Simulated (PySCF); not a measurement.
# Spin–spin coupling calculation of C$_{3}$H$_{12}$NPSi$_{2}$

C$_{3}$H$_{12}$NPSi$_{2}$, computed with LDA/6-31G* indirect spin-spin coupling, non-relativistic, gas phase (PySCF 2.14.0).

Some settings of this run were made unusual or wrong on purpose. The geometry comes from this level: GFN2-xTB, altered.

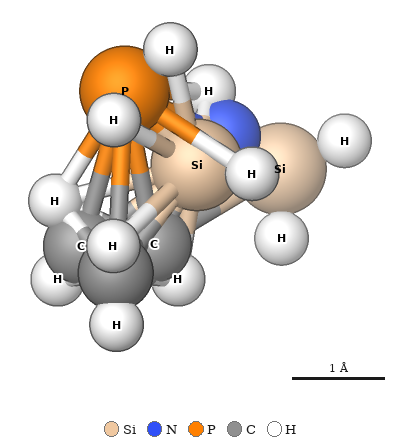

The structure (ball-and-stick view, seen at a tilt).

Input file
```
{"job": {"kind": "j", "xc": "LDA", "basis": "6-31G*", "grid": 0, "scf": {"max_cycle": 84}}, "charge": 0, "multiplicity": 1}
Si     1.338683    -0.929830     0.283677
N      0.914079    -0.258839    -0.174022
Si     0.280241     0.333997     0.116421
P      0.037854     1.008461    -0.830716
C     -0.553171    -0.144561     0.382871
C     -1.166878    -0.178426    -0.121751
C     -1.218742     0.265333     0.527785
H      0.871470    -1.127441     0.865351
H      1.447716    -1.508978    -0.217895
H      2.019723    -0.680383     0.560104
H      1.103381    -0.168372    -0.664051
H      0.553047     0.733866     0.729305
H      0.605355     1.459436    -0.734830
H     -0.415333     1.457162    -0.474621
H     -0.474313    -0.609637     0.707811
H     -1.471465    -0.660929    -0.150313
H     -1.112788     0.089499    -0.625152
H     -1.559203     0.090936     0.952324
H     -1.204844     0.833599     0.466799
```

The first line tells a small driver script what to run in PySCF; the rest is the geometry in Å.

Machine: 1 CPU thread, shared host.

Launch command:
```bash
OMP_NUM_THREADS=1 python <driver script> task.json out
```

The program's output
```
final grid: 16632 points
cycle   1  E = -1070.9135409138  dE =  3.076e+01  |g| = 4.044e+00  |ddm| = 1.553e+02
cycle   2  E = -1047.8802009745  dE =  2.303e+01  |g| = 1.073e+01  |ddm| = 5.076e+02
cycle   3  E = -1073.6537068085  dE = -2.577e+01  |g| = 7.812e-01  |ddm| = 5.201e+02
cycle   4  E = -1073.6299954389  dE =  2.371e-02  |g| = 8.152e-01  |ddm| = 2.248e+01
cycle   5  E = -1073.7798857269  dE = -1.499e-01  |g| = 1.397e-01  |ddm| = 8.486e+00
cycle   6  E = -1073.7831414373  dE = -3.256e-03  |g| = 7.168e-02  |ddm| = 1.732e+00
cycle   7  E = -1073.7840534400  dE = -9.120e-04  |g| = 2.509e-02  |ddm| = 5.877e-01
cycle   8  E = -1073.7841638981  dE = -1.105e-04  |g| = 4.943e-03  |ddm| = 2.047e-01
cycle   9  E = -1073.7841697626  dE = -5.865e-06  |g| = 1.498e-03  |ddm| = 6.458e-02
cycle  10  E = -1073.7841702793  dE = -5.167e-07  |g| = 2.567e-04  |ddm| = 1.645e-02
cycle  11  E = -1073.7841702921  dE = -1.278e-08  |g| = 5.735e-05  |ddm| = 2.113e-03
cycle  12  E = -1073.7841702928  dE = -7.458e-10  |g| = 2.198e-05  |ddm| = 9.846e-04
converged SCF energy = -1073.7841702928

Indirect spin-spin couplings (Hz)
  i      j    bonds     total        FC       PSO       DSO        SD
  0 Si   1 N    1    -37.991   -34.195    -2.814     0.592    -1.574
  0 Si   2 Si   2     31.242    23.369     7.753    -0.080     0.200
  0 Si   3 P    3    154.883   169.522   -15.910     0.662     0.608
  0 Si   4 C    3    -71.334   -72.144     0.972    -0.100    -0.062
  0 Si   5 C    4    -12.415   -12.306    -0.280     0.222    -0.051
  0 Si   6 C    4     -3.994    -3.969    -0.335     0.345    -0.036
  0 Si   7 H    1     68.374    56.413    20.880    -5.772    -3.147
  0 Si   8 H    1     81.337    70.492    20.141    -5.302    -3.994
  0 Si   9 H    1     91.199    79.754    20.299    -5.262    -3.592
  0 Si  10 H    2     10.429     2.939     5.526     1.447     0.518
  0 Si  11 H    3    -25.320   -26.038     0.866     0.294    -0.441
  0 Si  12 H    4    -10.791   -10.132    -1.970     1.245     0.066
  0 Si  13 H    4     17.312    19.788    -3.817     2.179    -0.837
  0 Si  14 H    4    -14.698   -15.133     1.749    -1.247    -0.066
  0 Si  15 H    5      0.481     0.233    -0.463     0.690     0.021
  0 Si  16 H    5      1.836     1.767    -1.117     1.136     0.050
  0 Si  17 H    5      2.432     2.086    -0.748     1.109    -0.014
  0 Si  18 H    5      6.434     5.964    -1.085     1.572    -0.016
  1 N    2 Si   1    -29.162   -22.202    -5.798     0.790    -1.952
  1 N    3 P    2    -21.147   -25.644     2.345    -0.093     2.244
  1 N    4 C    2     10.480    10.204     0.341    -0.140     0.075
  1 N    5 C    3     -1.378    -1.269    -0.136     0.048    -0.020
  1 N    6 C    3    -26.604   -27.159     0.274     0.255     0.026
  1 N    7 H    2      4.464     4.866    -0.367     0.149    -0.185
  1 N    8 H    2     -1.441    -1.930     0.056     0.252     0.181
  1 N    9 H    2     -2.798    -3.004    -0.446     0.481     0.170
  1 N   10 H    1     45.327    61.189    -1.729    -9.271    -4.862
  1 N   11 H    2    -21.906   -22.357     0.254     0.183     0.013
  1 N   12 H    3     -0.734    -1.374     0.702    -0.179     0.117
  1 N   13 H    3    -16.929   -20.302     1.828     1.464     0.080
  1 N   14 H    3    -11.785   -11.522     0.434    -0.554    -0.142
  1 N   16 H    4      2.794     2.667     0.129     0.031    -0.034
  1 N   17 H    4      0.833     0.315    -0.463     0.992    -0.011
  1 N   18 H    4      1.370     0.244    -0.020     1.051     0.096
  2 Si   3 P    1    -24.029   -49.075     8.849    -1.453    17.650
  2 Si   4 C    1     52.684    41.241    11.260    -1.867     2.050
  2 Si   5 C    2     22.897    21.139     2.069    -0.164    -0.146
  2 Si   6 C    2     19.577    17.864     1.822    -0.167     0.059
  2 Si   7 H    3    -24.452   -25.172     1.918    -1.013    -0.186
  2 Si   8 H    3    -20.988   -22.955    -0.208     2.107     0.068
  2 Si   9 H    3     -0.330    -0.852    -0.881     0.968     0.436
  2 Si  10 H    2     18.876     9.074    10.209     0.243    -0.651
  2 Si  11 H    1     53.331    45.364    20.868    -8.514    -4.387
  2 Si  12 H    2     16.943    12.885     3.878    -1.064     1.244
  2 Si  13 H    2    -24.353   -23.654     1.210    -1.143    -0.765
  2 Si  14 H    2      2.533    -6.427     8.728    -0.817     1.050
  2 Si  15 H    3     -9.474   -11.974     1.431     1.752    -0.684
  2 Si  16 H    3    -22.791   -24.892     3.899    -1.385    -0.413
  2 Si  17 H    3     -0.567    -2.287     0.399     1.668    -0.347
  2 Si  18 H    3    -23.894   -26.092     4.574    -1.487    -0.889
  3 P    4 C    2    -63.174   -63.993     0.552    -0.032     0.299
  3 P    5 C    3    125.044   124.473     0.257     0.405    -0.091
  3 P    6 C    3     71.336    73.350    -2.204    -0.062     0.253
  3 P    7 H    4     24.467    27.067     1.348    -3.518    -0.430
  3 P    8 H    4     31.789    34.893     0.299    -2.412    -0.991
  3 P    9 H    4     -6.742    -4.018     0.150    -2.693    -0.181
  3 P   10 H    3     76.593    73.221    -2.745     3.736     2.382
  3 P   11 H    2     32.733    42.576    -7.413    -2.534     0.104
  3 P   12 H    1    123.732   136.972   -34.591    12.706     8.644
  3 P   13 H    1    116.375   153.325   -56.041    13.245     5.845
  3 P   14 H    3     -9.710    -5.444     1.574    -5.138    -0.701
  3 P   15 H    4    -32.728   -31.497     2.444    -2.798    -0.877
  3 P   16 H    4    -47.133   -49.782    -5.908     6.221     2.335
  3 P   17 H    4    -26.154   -24.989     2.059    -3.788     0.563
  3 P   18 H    4    -11.172    -8.250    -5.836     2.489     0.424
  4 C    5 C    1    294.886   297.966    -6.088     3.007         -
  4 C    6 C    1    293.305   297.214    -6.849     2.940         -
  4 C    7 H    4     16.357    14.849    -1.891     3.399         -
  4 C    8 H    4      0.568     1.548    -0.295    -0.685         -
  4 C    9 H    4     -2.835    -1.286     0.167    -1.716         -
  4 C   10 H    3      1.596     4.000     0.118    -2.523         -
  4 C   11 H    2     -6.142    -4.265    -2.209     0.332         -
  4 C   12 H    3      9.500    13.656    -0.813    -3.344         -
  4 C   13 H    3      6.839     6.777    -0.561     0.623         -
  4 C   14 H    1   -114.018  -131.631    -3.034    20.648         -
  4 C   15 H    2      1.282    -0.399     1.959    -0.278         -
  4 C   16 H    2    -20.803   -24.417     3.088     0.525         -
  4 C   17 H    2     -1.497    -2.630     1.567    -0.434         -
  4 C   18 H    2    -20.968   -23.972     2.908     0.097         -
  5 C    6 C    1    175.926   180.286    -6.931     2.571         -
  5 C    7 H    5      0.859     0.697     0.366    -0.203         -
  5 C    8 H    5     -2.882    -2.501     0.347    -0.728         -
  5 C    9 H    5     -1.325     0.164     0.726    -2.215         -
  5 C   10 H    4     -4.637    -4.121     0.802    -1.318         -
  5 C   11 H    3      7.538     9.830     1.074    -3.366         -
  5 C   12 H    4     17.258    20.220     0.283    -3.245         -
  5 C   13 H    4     18.529    17.518    -0.199     1.210         -
  5 C   14 H    2    -10.409   -11.270     1.177    -0.317         -
  5 C   15 H    1   -186.261  -197.389    -5.517    16.645         -
  5 C   16 H    1   -219.158  -230.290    -6.848    17.979         -
  5 C   17 H    2     -3.636    -3.345     1.232    -1.523         -
  5 C   18 H    2     -6.096    -6.345     1.232    -0.982         -
  6 C    8 H    5     -1.674    -0.579     0.808    -1.903         -
  6 C    9 H    5     -1.262    -0.047     0.762    -1.977         -
  6 C   10 H    4     -2.456    -0.298     1.039    -3.197         -
  6 C   11 H    3     -0.166     0.030    -0.214     0.018         -
  6 C   12 H    4      8.349    10.491     0.305    -2.447         -
  6 C   13 H    4     36.669    34.850    -0.719     2.538         -
  6 C   14 H    2     -7.184    -7.807     1.054    -0.431         -
  6 C   15 H    2    -10.203   -10.270     1.629    -1.561         -
  6 C   16 H    2     -4.591    -5.568     1.738    -0.761         -
  6 C   17 H    1   -201.399  -213.391    -4.384    16.376         -
  6 C   18 H    1   -204.753  -216.644    -5.427    17.318         -
  7 H    8 H    2    -38.046   -15.456    -5.438   -17.152         -
  7 H    9 H    2    -40.850   -20.316    -5.401   -15.132         -
  7 H   10 H    3     -1.286    16.389     7.228   -24.903         -
  7 H   11 H    4      3.665     1.313    -1.837     4.188         -
  7 H   12 H    5     -6.421    -0.362     2.397    -8.457         -
  7 H   13 H    5     -5.765    -0.054     2.676    -8.388         -
  7 H   14 H    5     12.797     0.104   -11.454    24.147         -
  7 H   15 H    6      1.596     0.019     1.082     0.495         -
  7 H   16 H    6     -0.992     0.425     3.343    -4.760         -
  7 H   17 H    6      1.472     0.069     1.596    -0.193         -
  7 H   18 H    6     -1.545    -0.385     3.767    -4.928         -
  8 H    9 H    2    -42.566   -21.560    -4.549   -16.457         -
  8 H   10 H    3     15.423    13.942    -1.637     3.118         -
  8 H   11 H    4     -6.645     4.301     2.626   -13.572         -
  8 H   12 H    5     -0.567     4.060     1.979    -6.605         -
  8 H   13 H    5     -9.208    -1.835     2.577    -9.950         -
  8 H   14 H    5     -4.279    -1.356    -1.949    -0.973         -
  8 H   16 H    6     -2.383    -0.473     1.246    -3.157         -
  8 H   17 H    6     -2.554     0.800     3.004    -6.357         -
  8 H   18 H    6     -1.356     3.252     3.731    -8.339         -
  9 H   10 H    3     -0.705     4.516     2.433    -7.654         -
  9 H   11 H    4      5.443     4.139    -1.680     2.983         -
  9 H   12 H    5      0.710     1.738     0.798    -1.827         -
  9 H   13 H    5     -7.023    -0.630     1.960    -8.353         -
  9 H   14 H    5     -4.564     1.637    -0.323    -5.878         -
  9 H   15 H    6     -5.969    -0.918     2.921    -7.973         -
  9 H   16 H    6     -5.593     0.135     2.911    -8.638         -
  9 H   17 H    6     -1.314     2.479     2.811    -6.604         -
  9 H   18 H    6     -2.614     1.742     2.749    -7.105         -
 10 H   11 H    3    -13.772    -2.140     4.753   -16.385         -
 10 H   12 H    4     10.641     6.370    -4.275     8.545         -
 10 H   13 H    4     -2.613    12.990    -0.916   -14.687         -
 10 H   14 H    4     -4.695     1.449     6.023   -12.167         -
 10 H   15 H    5     -2.802    -0.006     3.815    -6.612         -
 10 H   16 H    5     -2.684    -1.996    -0.134    -0.554         -
 10 H   17 H    5     -6.754    -0.999     6.672   -12.427         -
 10 H   18 H    5     -3.521     3.371     4.225   -11.118         -
 11 H   12 H    3     15.362    12.122    -3.403     6.643         -
 11 H   13 H    3      6.356     6.187    -3.024     3.194         -
 11 H   14 H    3      0.060     3.509    -0.716    -2.733         -
 11 H   15 H    4     -7.276    -0.010     7.027   -14.293         -
 11 H   16 H    4    -13.184    -2.932     2.867   -13.119         -
 11 H   17 H    4     -1.068     0.646     3.014    -4.727         -
 11 H   18 H    4     -0.625    -2.936    -3.297     5.608         -
 12 H   13 H    2    -18.460   -18.427    -2.894     2.861         -
 12 H   14 H    4    -11.013    -0.658     4.550   -14.905         -
 12 H   15 H    5     -8.144     0.464     5.146   -13.754         -
 12 H   16 H    5     -0.243    14.848    -1.219   -13.871         -
 12 H   17 H    5     -3.467     3.176     4.672   -11.315         -
 12 H   18 H    5     -4.635     1.101    -1.182    -4.553         -
 13 H   14 H    4     -8.429    -3.434     6.584   -11.579         -
 13 H   15 H    5     -2.303    -0.333     5.778    -7.748         -
 13 H   16 H    5      7.429     0.836    -7.332    13.925         -
 13 H   17 H    5     -2.056    -2.930     4.911    -4.037         -
 13 H   18 H    5     15.751     0.675   -11.265    26.341         -
 14 H   15 H    3     11.890     9.290    -1.308     3.909         -
 14 H   16 H    3      2.679     5.666    15.926   -18.913         -
 14 H   17 H    3      7.675     5.237    -1.200     3.639         -
 14 H   18 H    3     -2.059     1.583    16.036   -19.678         -
 15 H   16 H    2     -5.465    -5.379     7.631    -7.717         -
 15 H   17 H    3     -1.718    -1.321     0.304    -0.702         -
 15 H   18 H    3     -4.870     0.920    14.990   -20.780         -
 16 H   17 H    3     -5.647    -0.283    14.860   -20.223         -
 16 H   18 H    3      5.215     1.730    -0.469     3.954         -
 17 H   18 H    2     -9.400    -8.996     8.890    -9.295         -
```

Outcome

| quantity | value |
| --- | --- |
| outcome | converged |
| total energy | −1073.784170 hartree |
| HOMO | −2.92 eV |
| LUMO | 0.19 eV |
| dipole moment | 2.68 D |
| wall time | 22 s |
| peak memory | 0.52 GiB |

What went wrong

Some settings of this run were drawn to be unusual or wrong; see grid = 0. It converged; results that depend on the unusual settings are not reference values.

Hardware: one thread of Arm Neoverse V1. The machine was shared with other jobs.
